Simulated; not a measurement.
# C: a closer look at a trial structure, part 4 of 4

This session takes a relaxed cell of C and sets out to fit an equation of state.

DFT PBE, scalar-relativistic, plane waves, PAW. The steps go on from the part before.

**10. The cell scaled to 0.88 of its volume**

Input file input.yaml:

```yaml
crystal:
  lattice:
    - [2.1090722921, -1.2188446598, -0.0960274708]
    - [2.1090722921, 1.2188446598, -0.0960274708]
    - [-0.4227256883, 0.0, 3.855734137]
  atoms:
    - { symbol: C, position: [0.3333346839, 0.3333346839, 5.6261e-06] }
    - { symbol: C, position: [0.6666653161, 0.6666653161, 0.9999943739] }
basis:
  ecutwfc: 420
kpoints:
  mp_grid: { grid: [12, 12, 8] }
hamiltonian:
  xc: pbe
scf:
  occupations: { method: gaussian, width: 0.02 }
output:
  forces: true
  stress: true
  eigenvalues: true
relax:
  adjacent_minimum: "off"
  f_tol: 0.01
  max_steps: 30
  cell: { stress_tol: 0.1, fix: [volume] }
```

Command:

```bash
> dft run input.yaml --threads 1 --pin off --max-ram 2560MiB --backend cpu --events-out ev --progress --plain --runs-dir out
```

The program printed:

```text
Warning: RAYON_NUM_THREADS=1 ignored (pool sized by the plan → 1); use --threads N
Engine: dft, x86_64-unknown-linux-gnu
Pseudopotentials: kind: paw
Pseudopotential: C, paw, valence charge 4, recommended cutoff 420 eV (normal), C.paw
Functional definition: PBE
  parameter kappa = 0.804
  parameter beta = 0.06672455060314922
  exchange = pbe_x(kappa = kappa, mu = beta*pi^2/3)
  correlation = pbe_c(beta = beta)
Crystal: 2 atoms, lattice volume = 19.724 Å³
Basis set: ecut = 420 eV, 375 PW (Γ), exchange–correlation on 36×36×54 points (8 copies of the dense FFT grid, shifted against one another)
Bands: 8, of which v1, the nominal top of the filled ones, is band 4 counted from 1 (3 counted from 0)
Symmetry: 4 space group operations
Space group: C2/m (ITA 12), of the structure as read, at distance tolerance 2.7e-5 Å
k-points: 320 of 1152
Non-local potential: C, projectors of the file, l = 0: 2, l = 1: 2, l = 2: 1
PAW form: soft (Blöchl's): semilocal exchange-correlation on the pseudo side does not see the compensation charge
PAW one-centre angular grid: C, 110 points (default); XC on 64 Gauss nodes
Initial density: superposition of atomic densities (neutral atoms: chi_scale 0, normalization atom), corrected by the library's trained network
Initial wavefunctions: pseudopotential atomic-orbital guess
Functional: x = pbe(κ = 0.804, μ = 0.2195149727645171), c = pbe(β = 0.06672455060314922)
SCF iter   1: F=—  HF=-501.859696 eV  |F-HF|=—  |Δ(HF+E_count)|=         —  Δρ=3.21e-3  dr2=3.09e-3  ethr=1.77e-3  ⟨swp⟩=4.8  Hψ=17605  notcnv=0
preconditioner: auto → none  [insulator: Δε(μ)=0.114 eV  Ē_g=18.431 eV  σ=0.020 eV  W_gap=1.00  n_scr=2 (ndim 8)  ℏωp=23.6 eV  f_vac=0.140  D(μ)=0.00/eV (n_scr^D=0)  ε∞_Penn≈2.6]
SCF iter   2: F=—  HF=-501.859227 eV  |F-HF|=—  |Δ(HF+E_count)|=   4.69e-4  Δρ=1.32e-3  dr2=3.04e-4  ethr=3.86e-5  ⟨swp⟩=2.6  Hψ=6822  notcnv=0  defer=1
SCF iter   3: F=—  HF=-501.859293 eV  |F-HF|=—  |Δ(HF+E_count)|=   6.63e-5  Δρ=3.26e-4  dr2=6.36e-6  ethr=3.80e-6  ⟨swp⟩=2.3  Hψ=4693  notcnv=0  defer=1
SCF iter   4: F=—  HF=-501.859328 eV  |F-HF|=—  |Δ(HF+E_count)|=   3.55e-5  Δρ=4.01e-5  dr2=2.19e-7  ethr=7.95e-8  ⟨swp⟩=2.6  Hψ=4496  notcnv=0  defer=1
iter 5 did not close the SCF: its close was put off for the readings that it lacked (scf_convergence_deferred on its scf_iter line)
SCF iter   5: F=-501.859329 eV  HF=-501.859329 eV  |F-HF|=3.09e-9  |Δ(HF+E_count)|=   1.38e-7  Δρ=3.52e-6  dr2=1.24e-9  ethr=2.74e-9  ⟨swp⟩=2.3  Hψ=3760  notcnv=0  defer=1
SCF iter   6: F=-501.859329 eV  HF=-501.859329 eV  |F-HF|=1.81e-11  |Δ(HF+E_count)|=   3.29e-9  Δρ=2.16e-7  dr2=2.83e-12  ethr=1.54e-11  ⟨swp⟩=1.5  Hψ=8053  notcnv=0
SCF 1 converged in 6 iterations: F = -501.859329 eV  dr2 = 2.83e-12
relax step   1: F+E_penalty+E_count = -501.85932855 eV  Δ(F+E_penalty+E_count) = +0.000e0 eV  max|allowed force component| = 6.918e-4 eV/Å  Δτ_max = 0.0000 Å  P = +9.103 GPa  Ω = 19.724 Å³  fix = [volume]  reactions: volume +9.103 GPa  (6 SCF iters, dr2 threshold 1.00e-7 eV, accepted)
Basis set: ecut = 420 eV, 367 PW (Γ), exchange–correlation on 36×36×54 points (8 copies of the dense FFT grid, shifted against one another)
Initial density: handed on by an earlier stage of this run
Initial wavefunctions: those handed on with the density
iter 1 solved again at ethr=1.79e-5 eV; its pass at ethr=3.10e-3 eV (dr2=1.43e-3 eV) is discarded
SCF iter   1: F=—  HF=-501.874266 eV  |F-HF|=—  |Δ(HF+E_count)|=         —  Δρ=3.40e-3  dr2=1.43e-3  ethr=1.79e-5  ⟨swp⟩=1.7  Hψ=24941  notcnv=0
preconditioner: auto → none  [insulator: Δε(μ)=0.123 eV  Ē_g=18.208 eV  σ=0.020 eV  W_gap=1.00  n_scr=2 (ndim 8)  ℏωp=23.6 eV  f_vac=0.130  D(μ)=0.00/eV (n_scr^D=0)  ε∞_Penn≈2.7]
SCF iter   2: F=—  HF=-501.873895 eV  |F-HF|=—  |Δ(HF+E_count)|=   3.71e-4  Δρ=1.32e-3  dr2=1.45e-4  ethr=1.79e-5  ⟨swp⟩=3.0  Hψ=4993  notcnv=0
SCF iter   3: F=—  HF=-501.873920 eV  |F-HF|=—  |Δ(HF+E_count)|=   2.44e-5  Δρ=2.50e-4  dr2=4.33e-6  ethr=1.82e-6  ⟨swp⟩=2.1  Hψ=3818  notcnv=0
SCF iter   4: F=-501.873922 eV  HF=-501.873922 eV  |F-HF|=5.89e-9  |Δ(HF+E_count)|=   2.73e-6  Δρ=7.14e-6  dr2=2.74e-9  ethr=2.50e-9  ⟨swp⟩=3.9  Hψ=11917  notcnv=0
SCF 2 converged in 4 iterations: F = -501.873922 eV  dr2 = 2.74e-9
relax step   2: F+E_penalty+E_count = -501.87392246 eV  Δ(F+E_penalty+E_count) = -1.459e-2 eV  max|allowed force component| = 3.956e-4 eV/Å  Δτ_max = 0.0000 Å  P = +3.809 GPa  Ω = 19.724 Å³  energy of the carried Pulay correction = +1.743e-4 eV  fix = [volume]  reactions: volume +3.809 GPa  (4 SCF iters, dr2 threshold 2.00e-7 eV, accepted)
iter 1 solved again at ethr=3.74e-6 eV; its pass at ethr=3.10e-3 eV (dr2=3.00e-4 eV) is discarded
SCF iter   1: F=—  HF=-501.876038 eV  |F-HF|=—  |Δ(HF+E_count)|=         —  Δρ=1.79e-3  dr2=3.94e-4  ethr=3.74e-6  ⟨swp⟩=2.1  Hψ=24799  notcnv=0
preconditioner: auto → none  [insulator: Δε(μ)=0.117 eV  Ē_g=18.132 eV  σ=0.020 eV  W_gap=1.00  n_scr=2 (ndim 8)  ℏωp=23.6 eV  f_vac=0.125  D(μ)=0.00/eV (n_scr^D=0)  ε∞_Penn≈2.7]
SCF iter   2: F=—  HF=-501.875937 eV  |F-HF|=—  |Δ(HF+E_count)|=   1.00e-4  Δρ=6.98e-4  dr2=3.97e-5  ethr=3.74e-6  ⟨swp⟩=2.7  Hψ=3892  notcnv=0
SCF iter   3: F=—  HF=-501.875953 eV  |F-HF|=—  |Δ(HF+E_count)|=   1.53e-5  Δρ=1.40e-4  dr2=1.28e-6  ethr=4.96e-7  ⟨swp⟩=2.0  Hψ=3768  notcnv=0
SCF iter   4: F=-501.875953 eV  HF=-501.875953 eV  |F-HF|=1.49e-9  |Δ(HF+E_count)|=   8.47e-7  Δρ=4.44e-6  dr2=1.16e-9  ethr=2.50e-9  ⟨swp⟩=6.0  Hψ=13408  notcnv=0
SCF 3 converged in 4 iterations: F = -501.875953 eV  dr2 = 1.16e-9
relax step   3: F+E_penalty+E_count = -501.87595350 eV  Δ(F+E_penalty+E_count) = -2.031e-3 eV  max|allowed force component| = 1.561e-4 eV/Å  Δτ_max = 0.0000 Å  P = +1.127 GPa  Ω = 19.724 Å³  energy of the carried Pulay correction = +2.636e-4 eV  fix = [volume]  reactions: volume +1.127 GPa  (4 SCF iters, dr2 threshold 2.00e-7 eV, accepted)
[... from here on, the SCF cycles and remarks between the steps are left out ...]
relax step   4: F+E_penalty+E_count = -501.87612270 eV  Δ(F+E_penalty+E_count) = -1.692e-4 eV  max|allowed force component| = 1.072e-4 eV/Å  Δτ_max = 0.0000 Å  P = +1.091 GPa  Ω = 19.724 Å³  energy of the carried Pulay correction = +2.621e-4 eV  fix = [volume]  reactions: volume +1.091 GPa  (4 SCF iters, dr2 threshold 2.92e-8 eV, accepted)
relax step   5: F+E_penalty+E_count = -501.87615219 eV  Δ(F+E_penalty+E_count) = -2.949e-5 eV  max|allowed force component| = 4.388e-4 eV/Å  Δτ_max = 0.0000 Å  P = +1.014 GPa  Ω = 19.724 Å³  energy of the carried Pulay correction = +2.616e-4 eV  fix = [volume]  reactions: volume +1.014 GPa  (5 SCF iters, accepted)
relax step   6: F+E_penalty+E_count = -501.87636620 eV  Δ(F+E_penalty+E_count) = -2.140e-4 eV  max|allowed force component| = 4.078e-4 eV/Å  Δτ_max = 0.0000 Å  P = +1.030 GPa  Ω = 19.724 Å³  fix = [volume]  reactions: volume +1.030 GPa  stress off target by 1.48e-1 GPa on what of the cell is left free  SCF on the basis re-selected at this cell (its energy is not comparable with the rows above)  (4 SCF iters)
relax step   7: F+E_penalty+E_count = -501.87674047 eV  Δ(F+E_penalty+E_count) = -3.743e-4 eV  max|allowed force component| = 3.663e-3 eV/Å  Δτ_max = 0.0000 Å  P = +0.702 GPa  Ω = 19.724 Å³  energy of the carried Pulay correction = +1.591e-6 eV  fix = [volume]  reactions: volume +0.702 GPa  (5 SCF iters, dr2 threshold 5.46e-8 eV, accepted)
relax step   8: F+E_penalty+E_count = -501.87618953 eV  Δ(F+E_penalty+E_count) = +5.509e-4 eV  max|allowed force component| = 9.902e-3 eV/Å  Δτ_max = 0.0003 Å  P = -0.011 GPa  Ω = 19.724 Å³  energy of the carried Pulay correction = -1.451e-5 eV  fix = [volume]  (5 SCF iters, dr2 threshold 8.51e-8 eV, rejected (line search))
relax step   9: F+E_penalty+E_count = -501.87681058 eV  Δ(F+E_penalty+E_count) = -7.011e-5 eV  max|allowed force component| = 1.548e-3 eV/Å  Δτ_max = 0.0002 Å  P = +0.824 GPa  Ω = 19.724 Å³  energy of the carried Pulay correction = -7.860e-6 eV  fix = [volume]  reactions: volume +0.824 GPa  (6 SCF iters, accepted)
relax step  10: F+E_penalty+E_count = -501.87725322 eV  Δ(F+E_penalty+E_count) = -4.426e-4 eV  max|allowed force component| = 1.520e-3 eV/Å  Δτ_max = 0.0000 Å  P = +0.846 GPa  Ω = 19.724 Å³  fix = [volume]  reactions: volume +0.846 GPa  stress off target by 1.67e-1 GPa on what of the cell is left free  SCF on the basis re-selected at this cell (its energy is not comparable with the rows above)  (3 SCF iters)
basis re-selected at this cell: Δ(F+E_penalty+E_count) = -4.426e-4 eV, ΔP = +0.023 GPa vs the last step (what re-selecting the basis moved, of the pressure what is left beyond the Pulay correction that the steps carried, after the strain that the cell walked since its last selection, with what the two solves' SCF thresholds leave and, on support functions, any second-order correction that the steps lacked; it is no measure of the basis error at this ecutwfc). This SCF's stress stands 1.67e-1 GPa from its target on what of the cell is left free (relax.cell.stress_tol is 1.00e-1 GPa) and its largest allowed force component is 1.52e-3 eV/Å (relax.f_tol is 1.00e-2 eV/Å): not within both, so this SCF does not close the relaxation
iter 1 solved again at ethr=5.29e-6 eV; its pass at ethr=3.10e-3 eV (dr2=4.23e-4 eV) is discarded
SCF iter   1: F=—  HF=-501.877371 eV  |F-HF|=—  |Δ(HF+E_count)|=         —  Δρ=2.86e-3  dr2=4.03e-4  ethr=5.29e-6  ⟨swp⟩=2.3  Hψ=27244  notcnv=0
preconditioner: auto → none  [metal: Δε(μ)=0.002 eV  Ē_g=18.120 eV  σ=0.020 eV  W_gap=0.05  n_scr=2 (ndim 8)  ℏωp=23.6 eV  f_vac=0.124  D(μ)=0.20/eV (n_scr^D=0)]
SCF iter   2: F=—  HF=-501.877533 eV  |F-HF|=—  |Δ(HF+E_count)|=   1.62e-4  Δρ=1.47e-3  dr2=1.05e-4  ethr=5.04e-6  ⟨swp⟩=1.0  Hψ=2560  notcnv=0
SCF iter   3: F=—  HF=-501.877596 eV  |F-HF|=—  |Δ(HF+E_count)|=   6.25e-5  Δρ=2.77e-5  dr2=6.63e-8  ethr=1.32e-6  ⟨swp⟩=1.8  Hψ=2856  notcnv=0
SCF iter   4: F=—  HF=-501.877607 eV  |F-HF|=—  |Δ(HF+E_count)|=   1.12e-5  Δρ=7.20e-6  dr2=3.49e-9  ethr=8.29e-10  ⟨swp⟩=3.8  Hψ=13206  notcnv=0
SCF iter   5: F=-501.877607 eV  HF=-501.877607 eV  |F-HF|=4.73e-11  |Δ(HF+E_count)|=   4.90e-9  Δρ=6.32e-7  dr2=2.33e-11  ethr=4.36e-11  ⟨swp⟩=1.7  Hψ=8006  notcnv=0
SCF 11 converged in 5 iterations: F = -501.877607 eV  dr2 = 2.33e-11
relax step  11: F+E_penalty+E_count = -501.87760695 eV  Δ(F+E_penalty+E_count) = -3.537e-4 eV  max|allowed force component| = 3.318e-3 eV/Å  Δτ_max = 0.0001 Å  P = +0.549 GPa  Ω = 19.724 Å³  energy of the carried Pulay correction = -3.221e-6 eV  fix = [volume]  reactions: volume +0.549 GPa  (5 SCF iters, dr2 threshold 6.97e-8 eV, accepted)
iter 1 solved again at ethr=7.26e-8 eV; its pass at ethr=3.10e-3 eV (dr2=5.81e-6 eV) is discarded
SCF iter   1: F=—  HF=-501.877608 eV  |F-HF|=—  |Δ(HF+E_count)|=         —  Δρ=3.40e-4  dr2=6.85e-6  ethr=7.26e-8  ⟨swp⟩=3.0  Hψ=25266  notcnv=0
preconditioner: auto → none  [metal: Δε(μ)=0.015 eV  Ē_g=18.129 eV  σ=0.020 eV  W_gap=0.40  n_scr=2 (ndim 8)  ℏωp=23.6 eV  f_vac=0.126  D(μ)=0.17/eV (n_scr^D=0)]
Step cancelled. What follows is not a result of the run: it is the report of the last solve that finished, which converged after 5 SCF iterations.
Free energy (F): -501.877607 eV
Harris-Foulkes:  -501.877607 eV  (|F-HF|=4.73e-11)
Internal energy: -501.877568 eV  (E = F + TS)
E sigma→0 (E₀):  -501.877587 eV
Entropy (-TS):   -0.000039 eV (-0.020 meV/atom)
Fermi energy:    5.821151 eV
--- Per-component energies (eV) ---
  E_band       = -26.564370
  E_kinetic    = 181.729325
  E_local      = -367.865721  (includes V_loc(G=0)·N_el)
  E_nonlocal   = 54.591184
  E_hartree    = 118.696099
  E_xc         = -95.967738
  E_vxc        = -118.808221  (∫ρ·V_xc dr)
  E_paw        = -198.684770  (= ΣΔE_a)
  E_vpaw       = -13.603197  (= ΣTr[D̂ρ^β])
  E_aug_tail   = 0.000016  (compensation charges beyond the density's cutoff)
  E_ewald      = -194.375963
  E_smearing   = -0.000039  (= −TS)
  E_closure    = -0.000000  (closes the sum)
  Σ components = -501.877607   (vs F -501.877607, Δ=0.00e0)
--- Forces (eV/Å), atoms counted from 1 ---
  atom   1  C     -0.00069887     0.00000000     0.00331786
  atom   2  C      0.00069887     0.00000000    -0.00331786
  max |Σ_I F_I| component: 4.34e-19 eV/Å
--- Stress (GPa, compression-positive) ---
       -0.072970       0.000000       0.013302
        0.000000       0.045879      -0.000000
        0.013308      -0.000000       0.217138
  P = ⅓ Tr σ = 0.0633 GPa (0.633 kbar)
--- Band table (eV; the first three rows and the last of 320) ---
  k-point 0: bands = ["-13.7563", "-1.2327", "2.7878", "2.7881", "9.3903", "14.1643", "14.1742", "17.2207"]
  k-point 1: bands = ["-13.7391", "-1.4117", "2.7870", "2.7881", "9.9045", "14.1649", "14.1710", "17.2291"]
  k-point 2: bands = ["-13.6969", "-1.8103", "2.7846", "2.7880", "11.2725", "14.1619", "14.1648", "17.2484"]
  k-point 319: bands = ["-8.4556", "-7.4181", "-0.5895", "3.4569", "7.4633", "13.2996", "17.7286", "18.4726"]
End of that report.
Error: SIGTERM received: cancelled by the caller after 1 completed SCF iterations
```

Wall time 87 s (1 thread of Intel Xeon at 2.50GHz (Skylake/Cascade Lake), shared host).

The run hit its time limit, so its numbers aren't used.

**11. Energy against volume**

```tsv
volume (Å³/atom)	energy above the lowest point (meV/atom)	pressure (GPa)	gap on the mesh (eV)
10.198	1.4	0.56	0.00
10.535	0.7	0.39	0.00
10.871	0.2	0.17	0.00
11.207	0.0	0.01	0.00
11.543	0.0	-0.03	0.00
11.879	0.1	-0.17	0.00
12.328	0.3	-0.09	0.00
```

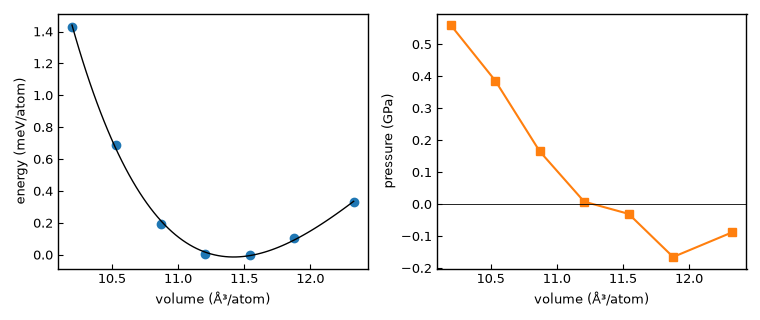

Energy with the third-order Birch-Murnaghan fit and pressure against volume.

**12. What came out**

This closing draws on all 4 parts.

| quantity | value |
| --- | --- |
| equilibrium volume of the fit | 11.42 Å³/atom |
| bulk modulus | 2 GPa |
| its pressure derivative | 12.4 |

What this shows: The fit puts the minimum at 11.42 Å³/atom with B = 2 GPa and B' = 12.4. B' = 12.4 lies outside the usual range of about 3 to 6, so take the fit with care. Layers here are held mostly by dispersion, which this level lacks, so their spacing and the stiffness across them are unreliable there.
